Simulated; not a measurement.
**C2H5BBe: density, localisation and related maps**

```yaml
atoms:
  - { symbol: C, position_ang: [-0.6609, 0.4702, 1.3784] }
  - { symbol: C, position_ang: [0.5923, 0.6386, 1.7925] }
  - { symbol: B, position_ang: [-2.0619, 0.3148, 1.1583] }
  - { symbol: Be, position_ang: [-1.4866, 0.9041, 2.8491] }
  - { symbol: H, position_ang: [-1.5237, 1.3084, 4.1147] }
  - { symbol: H, position_ang: [-2.7855, 0.4349, 2.1795] }
  - { symbol: H, position_ang: [-2.6873, 0.1188, 0.1552] }
  - { symbol: H, position_ang: [1.0766, 1.6255, 1.8260] }
  - { symbol: H, position_ang: [1.2257, -0.2090, 2.0946] }
```

Geometry: B3LYP-D3(BJ)/def2-SVP.

The calculation used an electronic-structure code, isolated molecule in a Gaussian basis; Kohn-Sham density functional theory, functional PBE0.

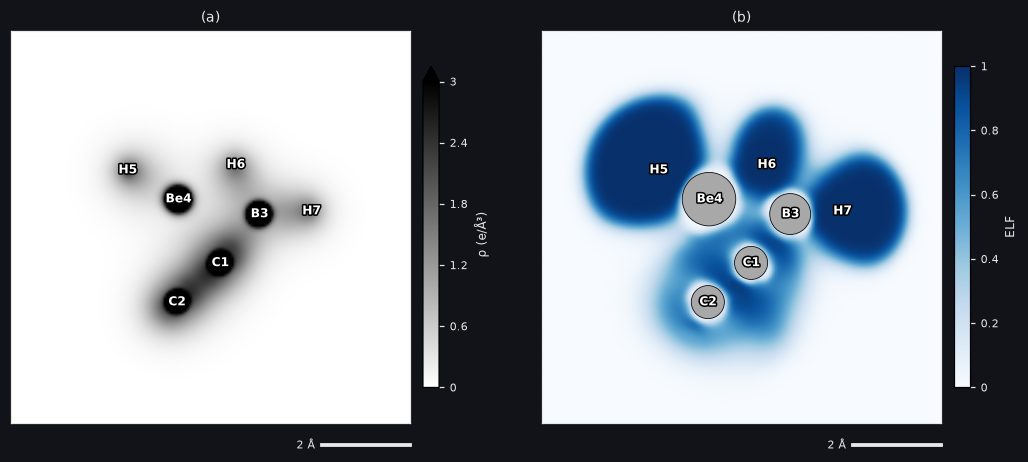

Figure 1. (a) total electron density; (b) ELF on the plane of atoms B3, C1 and Be4. Grey discs cover the atomic cores in the ELF map.

### What do the fields say about this system?

The plane passes through C, B, Be and H nuclei. C–C (1.33 Å): ρ at the midpoint is about 2.3 e/Å³; the ELF peaks at about 0.90 between the atoms (a short, multiple covalent bond). C–B (1.43 Å): ρ is about 1.6 e/Å³ halfway; the ELF peaks at about 0.90 between the atoms (localised, covalent bonding). C–Be (1.74 Å): ρ at the midpoint is about 0.66 e/Å³; the ELF peaks at about 0.70 in the valence shell of C, 0.8 Å from its nucleus, and is about 0.65 at the midpoint. Be–B (1.88 Å): ρ at the midpoint is about 0.54 e/Å³; the ELF reaches about 0.55 near the midpoint. B–H (1.20 Å): the density is about 1.2 e/Å³ at the midpoint; the ELF climbs to about 1 towards the hydrogen, as it does in any bond to H: a covalent bond by its length.

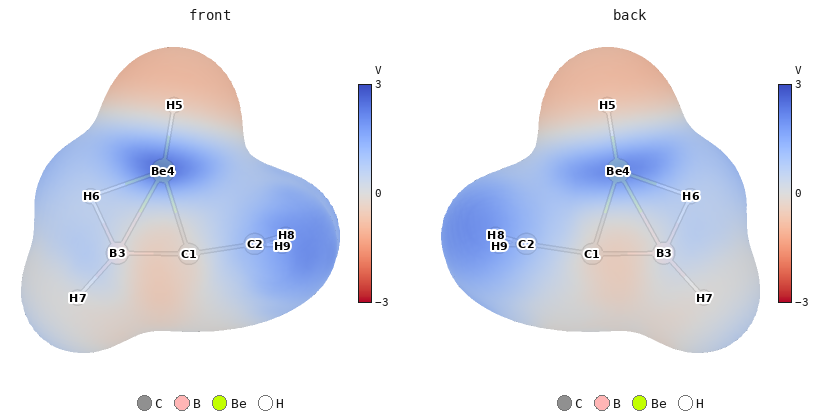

Figure 2. The molecular electrostatic potential painted on the density surface at 0.004 e/bohr³, seen from the front and from behind; the colour scale runs from red (negative) to blue (positive).

### Describe the electrostatic potential map.

The most negative region (about −0.9 V) lies over H5, the most positive (about +2.2 V) over Be4.

### What dipole moment does the calculation give?

Its dipole moment is 1.62 D.

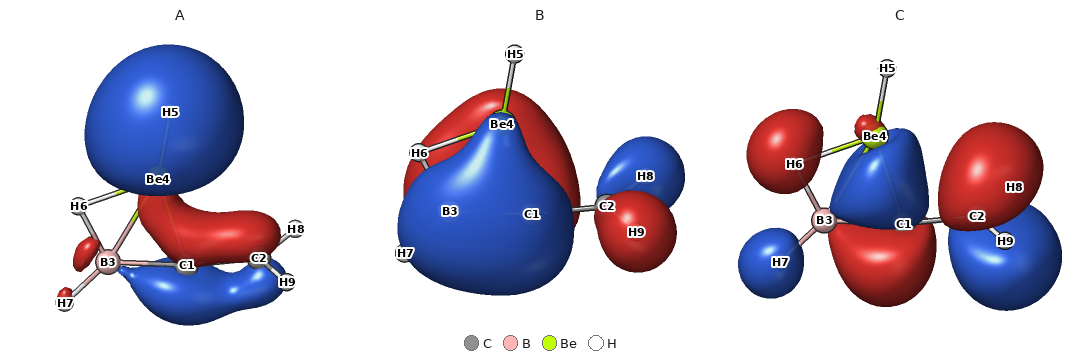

Figure 3. Three frontier orbitals at ±0.1 Å⁻³ᐟ² (red and blue are the two phases), in no order.

### Order the three orbitals by energy and name them.

A is the HOMO−1 (−8.58 eV). It lies mainly on H5 (about 50 %), Be4 (about 35 %) and C1 (about 5 %). B is the HOMO (−7.30 eV). It lies mainly on C1 (about 40 %), B3 (about 30 %), Be4 (about 10 %) and C2 (about 10 %); π-bonding across C1–B3. C is the LUMO (−1.51 eV). By Hirshfeld shares it lies mainly on C2 (about 40 %), C1 (about 25 %), B3 (about 10 %) and Be4 (about 10 %); π-antibonding (π*) across C2–C1.

### What is the HOMO–LUMO gap?

5.79 eV between the orbital energies.

Cost: the run behind this (9 atoms in its input) took 5.4 s of wall time on one thread of Arm Neoverse V2. Launch command: `dft run input.yaml --threads 1 --pin off --max-ram 2610MiB --events-out events.jsonl --progress --plain --runs-dir runs`. The host was shared with other jobs. The program was a development build.
